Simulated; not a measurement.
**Lu$_{3}$Ir$_{3}$S: geometry relaxation (part 1 of 3)**

The run: geometry relaxation of Lu$_{3}$Ir$_{3}$S (slab, 7 atoms in the cell). Method and program: DFT PBE, scalar-relativistic, plane waves, PAW, no spin polarisation.

The input holds or restrains some coordinates. Forces given for the steps count only the free coordinates. It belongs to a series of runs on one base structure; here: S put at a top Lu site. Figures and captions count atoms from 1; the log counts them from 0 in places.

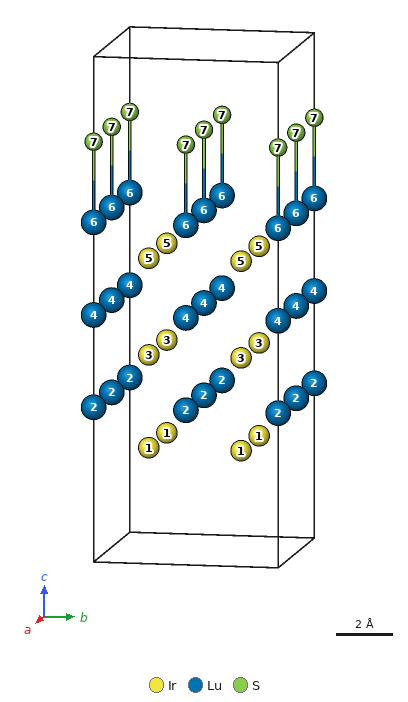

Fig. 1: The input geometry (ball-and-stick view of the 2 × 2 repeat of the cell, with the vacuum cut short, seen slightly off an axis; atoms are numbered from 1 in the order of the input). An atom can appear more than once, as a periodic image.

Input file
```yaml
crystal:
  lattice:
    - [3.3597444111, 0.0, 0.0]
    - [0.0, 3.3597444111, 0.0]
    - [0.0, 0.0, 27.3993610278]
  atoms:
    - { symbol: Ir, position: [0.5, 0.5, 0.3102262126] }
    - { symbol: Lu, position: [0.0, 0.0, 0.371536847] }
    - { symbol: Ir, position: [0.5, 0.5, 0.4328474813] }
    - { symbol: Lu, position: [0.0, 0.0, 0.4935331945] }
    - { symbol: Ir, position: [0.5, 0.5, 0.5605786215] }
    - { symbol: Lu, position: [0.0, 0.0, 0.6158971025] }
    - { symbol: S, position: [0.0, 0.0, 0.7224689309] }
basis:
  ecutwfc: 420
kpoints:
  mp_grid: { grid: [9, 9, 1] }
hamiltonian:
  xc: pbe
scf:
  occupations: { method: gaussian, width: 0.1 }
output:
  forces: true
  eigenvalues: true
  write_density: true
  write_potential: true
  elf: true
  volumetric_format: npy
relax:
  adjacent_minimum: "off"
  f_tol: 0.03
  max_steps: 70
  constraints: [{ sites: [0, 1, 2] }]
efield:
  axis: 3
  dipole_correction: true
  ramp_width: 0.04
```

Machine: 4 threads of Arm Neoverse N1, 24 GiB of memory available, shared host.

Run as:
```bash
dft run input.yaml --threads 4 --pin off --max-ram 10240MiB --backend cpu --events-out ev --progress --plain --runs-dir out
```

Log
```
Engine: dft, aarch64-unknown-linux-gnu
Pseudopotentials: kind: paw
Pseudopotential: Ir, paw, valence charge 17, recommended cutoff 420 eV (normal), Ir.paw
Pseudopotential: Lu, paw, valence charge 25, recommended cutoff 420 eV (normal), Lu.paw
Pseudopotential: S, paw, valence charge 6, recommended cutoff 420 eV (normal), S.paw
Functional definition: PBE
  parameter kappa = 0.804
  parameter beta = 0.06672455060314922
  exchange = pbe_x(kappa = kappa, mu = beta*pi^2/3)
  correlation = pbe_c(beta = beta)
Crystal: 7 atoms, lattice volume = 309.281 Å³
Basis set: ecut = 420 eV, 6051 PW (Γ), exchange–correlation on 48×48×384 points (8 copies of the dense FFT grid, shifted against one another)
Bands: 80, of which v1, the nominal top of the filled ones, is band 66 counted from 1 (65 counted from 0)
Symmetry: 8 space group operations
Space group: P4mm (ITA 99), of the structure as read, at distance tolerance 6.8e-5 Å
k-points: 15 of 81
Non-local potential: Ir, projectors of the file, l = 0: 3, l = 1: 2, l = 2: 2, l = 3: 1
Non-local potential: Lu, projectors of the file, l = 0: 3, l = 1: 2, l = 2: 2, l = 3: 3
Non-local potential: S, projectors of the file, l = 0: 2, l = 1: 2, l = 2: 2
PAW form: soft (Blöchl's): semilocal exchange-correlation on the pseudo side does not see the compensation charge
PAW one-centre angular grid: Ir, 590 points (default); XC on 64 Gauss nodes
PAW one-centre angular grid: Lu, 590 points (default); XC on 64 Gauss nodes
PAW one-centre angular grid: S, 110 points (default); XC on 64 Gauss nodes
Initial density: superposition of atomic densities (neutral atoms: chi_scale 0, normalization atom), corrected by the library's trained network
Initial wavefunctions: pseudopotential atomic-orbital guess
Functional: x = pbe(κ = 0.804, μ = 0.2195149727645171), c = pbe(β = 0.06672455060314922)
SCF iter   1: F=—  HF=-80907.339069 eV  |F-HF|=—  |Δ(HF+E_count)|=         —  Δρ=1.58e-2  dr2=1.65e1  ethr=1.77e-3  p=-0.036 e·Å  D=-2.13e-2 V/Å  ΔV_dip=0.58 eV  dr2_dipole=1.22e1  V_vac-E_F(+/−)=6.15/5.57 eV  ⟨swp⟩=7.3  Hψ=5380  notcnv=0  defer=9
efield: sawtooth ramp at fractional position 0.9963 (placed from the atoms, in the widest stretch of the axis that holds none; the zero of the levels goes with the place), width 0.0400; the density the first Hamiltonian is built on has a dipole p = -0.036 e·Å; the dipole correction subtracts the counter field D = -2.13e-2 V/Å, which shifts the + side's vacuum level by +0.58 eV against the − side's; the planar-averaged density in the ramp window peaks in size at 3.3e-5 e/Å³
preconditioner: auto → LDOS  [metal: Δε(μ)=0.025 eV  Ē_g=10.404 eV  σ=0.100 eV  W_gap=0.14  n_scr=72 (ndim 8)  ℏωp=21.3 eV  f_vac=0.491  D(μ)=4.58/eV (n_scr^D=14)  β→1.0]
SCF iter   2: F=—  HF=-80907.739301 eV  |F-HF|=—  |Δ(HF+E_count)|=   4.00e-1  Δρ=2.61e-2  dr2=7.12e0  ethr=1.77e-3  p=-0.127 e·Å  D=-7.44e-2 V/Å  ΔV_dip=2.04 eV  dr2_dipole=3.63e-2  V_vac-E_F(+/−)=6.91/4.87 eV  ⟨swp⟩=4.0  Hψ=2327  notcnv=1  defer=99
SCF iter   3: F=—  HF=-80907.374062 eV  |F-HF|=—  |Δ(HF+E_count)|=   3.65e-1  Δρ=1.75e-2  dr2=3.36e0  ethr=1.77e-3  p=-0.127 e·Å  D=-7.45e-2 V/Å  ΔV_dip=2.04 eV  dr2_dipole=5.59e-2  V_vac-E_F(+/−)=6.92/4.88 eV  ⟨swp⟩=2.6  Hψ=1729  notcnv=0  defer=93
SCF iter   4: F=—  HF=-80907.105108 eV  |F-HF|=—  |Δ(HF+E_count)|=   2.69e-1  Δρ=1.65e-3  dr2=2.07e-2  ethr=1.77e-3  p=-0.114 e·Å  D=-6.66e-2 V/Å  ΔV_dip=1.82 eV  dr2_dipole=8.62e-6  V_vac-E_F(+/−)=6.65/4.83 eV  ⟨swp⟩=3.2  Hψ=1951  notcnv=0  defer=93
SCF iter   5: F=—  HF=-80907.103682 eV  |F-HF|=—  |Δ(HF+E_count)|=   1.43e-3  Δρ=7.48e-4  dr2=5.32e-3  ethr=1.57e-5  p=-0.118 e·Å  D=-6.88e-2 V/Å  ΔV_dip=1.88 eV  dr2_dipole=8.36e-4  V_vac-E_F(+/−)=6.72/4.84 eV  ⟨swp⟩=2.5  Hψ=2509  notcnv=0  defer=75
SCF iter   6: F=—  HF=-80907.103618 eV  |F-HF|=—  |Δ(HF+E_count)|=   6.36e-5  Δρ=4.11e-4  dr2=1.65e-3  ethr=4.03e-6  p=-0.118 e·Å  D=-6.89e-2 V/Å  ΔV_dip=1.89 eV  dr2_dipole=2.36e-4  V_vac-E_F(+/−)=6.72/4.84 eV  ⟨swp⟩=2.0  Hψ=1758  notcnv=0  defer=75
SCF iter   7: F=—  HF=-80907.103519 eV  |F-HF|=—  |Δ(HF+E_count)|=   9.96e-5  Δρ=1.50e-4  dr2=1.52e-4  ethr=1.25e-6  p=-0.118 e·Å  D=-6.89e-2 V/Å  ΔV_dip=1.89 eV  dr2_dipole=9.04e-6  V_vac-E_F(+/−)=6.72/4.84 eV  ⟨swp⟩=2.0  Hψ=1822  notcnv=0  defer=75
SCF iter   8: F=—  HF=-80907.103528 eV  |F-HF|=—  |Δ(HF+E_count)|=   9.20e-6  Δρ=7.76e-5  dr2=2.77e-5  ethr=1.15e-7  p=-0.118 e·Å  D=-6.91e-2 V/Å  ΔV_dip=1.89 eV  dr2_dipole=9.03e-7  V_vac-E_F(+/−)=6.73/4.83 eV  ⟨swp⟩=2.1  Hψ=1915  notcnv=0  defer=75
SCF iter   9: F=-80907.103554 eV  HF=-80907.103548 eV  |F-HF|=5.65e-6  |Δ(HF+E_count)|=   2.04e-5  Δρ=3.18e-5  dr2=2.26e-6  ethr=1.70e-8  p=-0.118 e·Å  D=-6.92e-2 V/Å  ΔV_dip=1.90 eV  dr2_dipole=1.52e-8  V_vac-E_F(+/−)=6.73/4.83 eV  ⟨swp⟩=22.7  Hψ=16470  notcnv=0
SCF 1 converged in 9 iterations: F = -80907.103554 eV  dr2 = 2.26e-6
  greatest PAW one-centre occupation: 1.000 electrons in one spin orbital (limit 2), on the Ir atom at site 4 (counted from 0), in its partial waves of l = 0
relax step   1: F+E_penalty+E_count = -80907.10355382 eV  Δ(F+E_penalty+E_count) = +0.000e0 eV  max|allowed force component| = 2.082e0 eV/Å  Δτ_max = 0.0000 Å  (9 SCF iters, dr2 threshold 2.25e-5 eV, accepted)
Initial density: handed on by an earlier stage of this run
Initial wavefunctions: those handed on with the density
iter 1 solved again at ethr=1.11e-3 eV; its pass at ethr=3.10e-3 eV (dr2=1.46e0 eV) is discarded
SCF iter   1: F=—  HF=-80907.520684 eV  |F-HF|=—  |Δ(HF+E_count)|=         —  Δρ=7.82e-3  dr2=1.47e0  ethr=1.11e-3  p=-0.118 e·Å  D=-6.92e-2 V/Å  ΔV_dip=1.90 eV  dr2_dipole=7.66e-1  V_vac-E_F(+/−)=7.04/5.14 eV  ⟨swp⟩=2.0  Hψ=5542  notcnv=0  defer=41
efield: sawtooth ramp at fractional position 0.9963 (handed on by an earlier solve), width 0.0400; the density the first Hamiltonian is built on has a dipole p = -0.118 e·Å; the dipole correction subtracts the counter field D = -6.92e-2 V/Å, which shifts the + side's vacuum level by +1.90 eV against the − side's; the planar-averaged density in the ramp window peaks in size at 4.4e-6 e/Å³
preconditioner: auto → LDOS  [metal: Δε(μ)=0.089 eV  Ē_g=10.401 eV  σ=0.100 eV  W_gap=0.45  n_scr=72 (ndim 8)  ℏωp=21.3 eV  f_vac=0.493  D(μ)=2.65/eV (n_scr^D=10)  β→1.0]
SCF iter   2: F=—  HF=-80907.614954 eV  |F-HF|=—  |Δ(HF+E_count)|=   9.43e-2  Δρ=9.58e-3  dr2=2.22e0  ethr=1.11e-3  p=-0.139 e·Å  D=-8.13e-2 V/Å  ΔV_dip=2.23 eV  dr2_dipole=5.00e-1  V_vac-E_F(+/−)=6.67/4.44 eV  ⟨swp⟩=4.5  Hψ=2038  notcnv=0  defer=40
SCF iter   3: F=—  HF=-80907.472568 eV  |F-HF|=—  |Δ(HF+E_count)|=   1.42e-1  Δρ=3.49e-3  dr2=3.83e-1  ethr=1.11e-3  p=-0.129 e·Å  D=-7.57e-2 V/Å  ΔV_dip=2.07 eV  dr2_dipole=1.37e-1  V_vac-E_F(+/−)=6.75/4.68 eV  ⟨swp⟩=2.6  Hψ=1501  notcnv=0  defer=85
SCF iter   4: F=—  HF=-80907.459272 eV  |F-HF|=—  |Δ(HF+E_count)|=   1.33e-2  Δρ=1.07e-3  dr2=9.38e-3  ethr=2.90e-4  p=-0.124 e·Å  D=-7.23e-2 V/Å  ΔV_dip=1.98 eV  dr2_dipole=2.13e-3  V_vac-E_F(+/−)=6.85/4.87 eV  ⟨swp⟩=2.8  Hψ=1906  notcnv=0  defer=87
SCF iter   5: F=—  HF=-80907.460106 eV  |F-HF|=—  |Δ(HF+E_count)|=   8.34e-4  Δρ=7.12e-4  dr2=3.84e-3  ethr=7.10e-6  p=-0.123 e·Å  D=-7.19e-2 V/Å  ΔV_dip=1.97 eV  dr2_dipole=8.42e-4  V_vac-E_F(+/−)=6.83/4.86 eV  ⟨swp⟩=2.0  Hψ=1963  notcnv=0  defer=82
SCF iter   6: F=—  HF=-80907.459914 eV  |F-HF|=—  |Δ(HF+E_count)|=   1.92e-4  Δρ=2.78e-4  dr2=7.65e-4  ethr=2.91e-6  p=-0.121 e·Å  D=-7.08e-2 V/Å  ΔV_dip=1.94 eV  dr2_dipole=2.55e-5  V_vac-E_F(+/−)=6.82/4.88 eV  ⟨swp⟩=2.2  Hψ=1777  notcnv=0  defer=73
SCF iter   7: F=—  HF=-80907.459961 eV  |F-HF|=—  |Δ(HF+E_count)|=   4.67e-5  Δρ=2.31e-4  dr2=3.03e-4  ethr=5.80e-7  p=-0.121 e·Å  D=-7.08e-2 V/Å  ΔV_dip=1.94 eV  dr2_dipole=3.28e-6  V_vac-E_F(+/−)=6.81/4.87 eV  ⟨swp⟩=2.0  Hψ=1808  notcnv=0  defer=73
SCF iter   8: F=—  HF=-80907.459939 eV  |F-HF|=—  |Δ(HF+E_count)|=   2.20e-5  Δρ=1.01e-4  dr2=7.18e-5  ethr=7.58e-8  p=-0.121 e·Å  D=-7.07e-2 V/Å  ΔV_dip=1.94 eV  dr2_dipole=2.26e-5  V_vac-E_F(+/−)=6.81/4.88 eV  ⟨swp⟩=21.2  Hψ=17402  notcnv=0
SCF iter   9: F=-80907.459931 eV  HF=-80907.459942 eV  |F-HF|=1.12e-5  |Δ(HF+E_count)|=   3.30e-6  Δρ=5.86e-5  dr2=1.70e-5  ethr=5.44e-8  p=-0.121 e·Å  D=-7.08e-2 V/Å  ΔV_dip=1.94 eV  dr2_dipole=2.48e-8  V_vac-E_F(+/−)=6.81/4.87 eV  ⟨swp⟩=18.4  Hψ=16543  notcnv=0
SCF 2 converged in 9 iterations: F = -80907.459931 eV  dr2 = 1.70e-5
  greatest PAW one-centre occupation: 1.000 electrons in one spin orbital (limit 2), on the Ir atom at site 2 (counted from 0), in its partial waves of l = 0
relax step   2: F+E_penalty+E_count = -80907.45993117 eV  Δ(F+E_penalty+E_count) = -3.564e-1 eV  max|allowed force component| = 7.232e-1 eV/Å  Δτ_max = 0.1923 Å  (9 SCF iters, dr2 threshold 1.00e-4 eV, accepted)
iter 1 solved again at ethr=1.26e-4 eV; its pass at ethr=3.10e-3 eV (dr2=1.66e-1 eV) is discarded
SCF iter   1: F=—  HF=-80907.561749 eV  |F-HF|=—  |Δ(HF+E_count)|=         —  Δρ=6.72e-3  dr2=1.70e-1  ethr=1.26e-4  p=-0.121 e·Å  D=-7.08e-2 V/Å  ΔV_dip=1.94 eV  dr2_dipole=1.09e-2  V_vac-E_F(+/−)=6.87/4.93 eV  ⟨swp⟩=2.0  Hψ=5235  notcnv=0  defer=83
efield: sawtooth ramp at fractional position 0.9963 (handed on by an earlier solve), width 0.0400; the density the first Hamiltonian is built on has a dipole p = -0.121 e·Å; the dipole correction subtracts the counter field D = -7.08e-2 V/Å, which shifts the + side's vacuum level by +1.94 eV against the − side's; the planar-averaged density in the ramp window peaks in size at 1.4e-6 e/Å³
preconditioner: auto → LDOS  [metal: Δε(μ)=0.085 eV  Ē_g=10.423 eV  σ=0.100 eV  W_gap=0.45  n_scr=72 (ndim 8)  ℏωp=21.3 eV  f_vac=0.502  D(μ)=2.35/eV (n_scr^D=10)  β→1.0]
SCF iter   2: F=—  HF=-80907.563569 eV  |F-HF|=—  |Δ(HF+E_count)|=   1.82e-3  Δρ=4.57e-3  dr2=3.79e-1  ethr=1.26e-4  p=-0.121 e·Å  D=-7.07e-2 V/Å  ΔV_dip=1.94 eV  dr2_dipole=7.25e-2  V_vac-E_F(+/−)=6.82/4.88 eV  ⟨swp⟩=3.8  Hψ=2098  notcnv=0  defer=83  recentre
SCF iter   3: F=—  HF=-80907.558682 eV  |F-HF|=—  |Δ(HF+E_count)|=   4.89e-3  Δρ=3.23e-3  dr2=2.85e-1  ethr=1.26e-4  p=-0.121 e·Å  D=-7.07e-2 V/Å  ΔV_dip=1.94 eV  dr2_dipole=1.54e-3  V_vac-E_F(+/−)=6.85/4.91 eV  ⟨swp⟩=3.5  Hψ=2210  notcnv=0  defer=86
SCF iter   4: F=—  HF=-80907.533247 eV  |F-HF|=—  |Δ(HF+E_count)|=   2.54e-2  Δρ=8.16e-4  dr2=8.36e-3  ethr=1.26e-4  p=-0.120 e·Å  D=-7.00e-2 V/Å  ΔV_dip=1.92 eV  dr2_dipole=1.13e-4  V_vac-E_F(+/−)=6.85/4.93 eV  ⟨swp⟩=2.8  Hψ=2046  notcnv=0  defer=96
SCF iter   5: F=—  HF=-80907.533319 eV  |F-HF|=—  |Δ(HF+E_count)|=   7.23e-5  Δρ=5.11e-4  dr2=2.35e-3  ethr=6.33e-6  p=-0.120 e·Å  D=-7.04e-2 V/Å  ΔV_dip=1.93 eV  dr2_dipole=7.42e-4  V_vac-E_F(+/−)=6.84/4.92 eV  ⟨swp⟩=2.0  Hψ=2085  notcnv=0  defer=96
SCF iter   6: F=—  HF=-80907.533239 eV  |F-HF|=—  |Δ(HF+E_count)|=   7.97e-5  Δρ=1.98e-4  dr2=2.70e-4  ethr=1.78e-6  p=-0.120 e·Å  D=-7.02e-2 V/Å  ΔV_dip=1.92 eV  dr2_dipole=1.12e-4  V_vac-E_F(+/−)=6.85/4.92 eV  ⟨swp⟩=2.0  Hψ=1383  notcnv=0  defer=96
SCF iter   7: F=-80907.533329 eV  HF=-80907.533326 eV  |F-HF|=3.16e-6  |Δ(HF+E_count)|=   8.68e-5  Δρ=7.21e-5  dr2=1.70e-5  ethr=2.48e-8  p=-0.120 e·Å  D=-7.03e-2 V/Å  ΔV_dip=1.93 eV  dr2_dipole=2.16e-6  V_vac-E_F(+/−)=6.85/4.92 eV  ⟨swp⟩=21.9  Hψ=16887  notcnv=0
SCF 3 converged in 7 iterations: F = -80907.533329 eV  dr2 = 1.70e-5
  Residual-converged pass: ⟨swp⟩=1.5  Hψ=1273  notcnv=0  max |occ|·‖R‖ = 7.0e-9 eV (tolerance 1.0e-8 eV)  dr2=1.70e-5  dr2_onsite=1.36e-6  max |Δocc| = 8.1e-14
relax step   3: F+E_penalty+E_count = -80907.53332925 eV  Δ(F+E_penalty+E_count) = -7.340e-2 eV  max|allowed force component| = 2.886e-1 eV/Å  Δτ_max = 0.1907 Å  (7 SCF iters, dr2 threshold 3.27e-5 eV, accepted)
SCF iter   1: F=—  HF=-80907.545869 eV  |F-HF|=—  |Δ(HF+E_count)|=         —  Δρ=2.03e-3  dr2=4.11e-2  ethr=9.87e-5  p=-0.120 e·Å  D=-7.03e-2 V/Å  ΔV_dip=1.93 eV  dr2_dipole=1.24e-2  V_vac-E_F(+/−)=6.81/4.89 eV  ⟨swp⟩=4.3  Hψ=2669  notcnv=0  defer=96
efield: sawtooth ramp at fractional position 0.9963 (handed on by an earlier solve), width 0.0400; the density the first Hamiltonian is built on has a dipole p = -0.120 e·Å; the dipole correction subtracts the counter field D = -7.03e-2 V/Å, which shifts the + side's vacuum level by +1.93 eV against the − side's; the planar-averaged density in the ramp window peaks in size at 1.8e-6 e/Å³
preconditioner: auto → LDOS  [metal: Δε(μ)=0.026 eV  Ē_g=10.427 eV  σ=0.100 eV  W_gap=0.15  n_scr=72 (ndim 8)  ℏωp=21.3 eV  f_vac=0.503  D(μ)=2.04/eV (n_scr^D=8)  β→1.0]
SCF iter   2: F=—  HF=-80907.576653 eV  |F-HF|=—  |Δ(HF+E_count)|=   3.08e-2  Δρ=3.49e-3  dr2=4.32e-1  ethr=3.12e-5  p=-0.122 e·Å  D=-7.13e-2 V/Å  ΔV_dip=1.95 eV  dr2_dipole=5.60e-3  V_vac-E_F(+/−)=6.85/4.90 eV  ⟨swp⟩=2.8  Hψ=2321  notcnv=0  defer=93  recentre
SCF iter   3: F=—  HF=-80907.544174 eV  |F-HF|=—  |Δ(HF+E_count)|=   3.25e-2  Δρ=1.15e-3  dr2=1.51e-2  ethr=3.12e-5  p=-0.120 e·Å  D=-7.04e-2 V/Å  ΔV_dip=1.93 eV  dr2_dipole=2.13e-3  V_vac-E_F(+/−)=6.83/4.90 eV  ⟨swp⟩=2.8  Hψ=2136  notcnv=0  defer=93
SCF iter   4: F=—  HF=-80907.543207 eV  |F-HF|=—  |Δ(HF+E_count)|=   9.67e-4  Δρ=4.48e-4  dr2=2.52e-3  ethr=1.14e-5  p=-0.121 e·Å  D=-7.07e-2 V/Å  ΔV_dip=1.94 eV  dr2_dipole=1.12e-3  V_vac-E_F(+/−)=6.84/4.90 eV  ⟨swp⟩=1.9  Hψ=1830  notcnv=0  defer=93
SCF iter   5: F=—  HF=-80907.543566 eV  |F-HF|=—  |Δ(HF+E_count)|=   3.59e-4  Δρ=1.77e-4  dr2=2.13e-4  ethr=1.91e-6  p=-0.121 e·Å  D=-7.06e-2 V/Å  ΔV_dip=1.93 eV  dr2_dipole=1.12e-4  V_vac-E_F(+/−)=6.84/4.91 eV  ⟨swp⟩=2.0  Hψ=1853  notcnv=0  defer=93
SCF iter   6: F=—  HF=-80907.543585 eV  |F-HF|=—  |Δ(HF+E_count)|=   1.96e-5  Δρ=8.99e-5  dr2=5.02e-5  ethr=1.62e-7  p=-0.121 e·Å  D=-7.05e-2 V/Å  ΔV_dip=1.93 eV  dr2_dipole=4.20e-7  V_vac-E_F(+/−)=6.84/4.91 eV  ⟨swp⟩=2.0  Hψ=1539  notcnv=0  defer=93
SCF iter   7: F=—  HF=-80907.543587 eV  |F-HF|=—  |Δ(HF+E_count)|=   1.40e-6  Δρ=5.36e-5  dr2=1.87e-5  ethr=3.80e-8  p=-0.121 e·Å  D=-7.05e-2 V/Å  ΔV_dip=1.93 eV  dr2_dipole=3.30e-7  V_vac-E_F(+/−)=6.84/4.91 eV  ⟨swp⟩=2.0  Hψ=1702  notcnv=0  defer=93
SCF iter   8: F=-80907.543587 eV  HF=-80907.543587 eV  |F-HF|=3.22e-9  |Δ(HF+E_count)|=   1.78e-7  Δρ=2.42e-5  dr2=2.05e-6  ethr=7.61e-9  p=-0.121 e·Å  D=-7.05e-2 V/Å  ΔV_dip=1.93 eV  dr2_dipole=2.11e-7  V_vac-E_F(+/−)=6.84/4.91 eV  ⟨swp⟩=22.3  Hψ=15868  notcnv=0
SCF 4 converged in 8 iterations: F = -80907.543587 eV  dr2 = 2.05e-6
relax step   4: F+E_penalty+E_count = -80907.54358668 eV  Δ(F+E_penalty+E_count) = -1.026e-2 eV  max|allowed force component| = 6.090e-2 eV/Å  Δτ_max = 0.0412 Å  (8 SCF iters, dr2 threshold 1.00e-5 eV, accepted)
```

The PBE relaxation behind this (7 atoms in its input) took 2.3 min on 4 threads of Arm Neoverse N1. The machine was shared, so the time is rough. The program was a development build.
